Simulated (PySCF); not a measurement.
# HO2Yb (Yb(O)(OH)-): the cost of one run

Program: PySCF 2.14.0. Level of theory: PBE0, Yb def2-SVP with ECP28, O def2-SVP, H def2-SVP; scalar-relativistic core potentials, no spin–orbit coupling. These are calculated values, not measurements.

1 further run of the same task is left out (for a known fault of the program).

## (1) Starting geometry

4 atoms, charge -1, spin multiplicity 1.

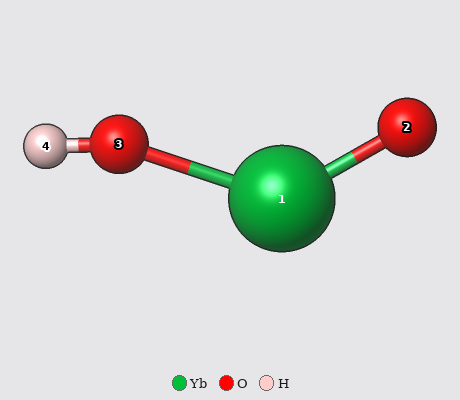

Start geometry, drawn with ytterbium green, oxygen red, hydrogen pink; atoms are numbered from 1 in the order of the file.

Geometry (Å):

```
Yb    0.0000    0.0000    0.0000
O     1.7275    0.0000    0.7731
O    -2.0543    0.0000    0.9193
H    -3.0139    0.0906    0.9784
```

Formal oxidation states: Yb +2.

## (2) SCF at the start, singlet

Input file run.py (the lines that set the calculation):

```python
mol = gto.M(atom='''
Yb     0.00000     0.00000     0.00000
O      1.72750     0.00000     0.77310
O     -2.05430     0.00000     0.91930
H     -3.01390     0.09060     0.97840''',
    basis={'Yb': 'def2-SVP', 'O': 'def2-SVP', 'H': 'def2-SVP'},
    ecp={'Yb': 'def2-SVP'},
    charge=-1, spin=0)
mf = dft.RKS(mol, xc='PBE0')
mf.grids.atom_grid = (50, 194)  # f atoms: unpruned, at least (60, 302)
mf = mf.density_fit()  # fitting sets: Yb def2-universal-JKFIT, O def2-universal-JKFIT, H def2-universal-JKFIT
mf.conv_tol = 1e-08; mf.max_cycle = 55
mf.kernel(dm0)  # dm0: free metal ions and neutral atoms
```

On the command line:

```bash
OMP_NUM_THREADS=2 python run.py
```

What time and memory should one allow on 2 threads of Arm Neoverse V1, shared host?

About 11 s, with a peak of 0.52 GiB.
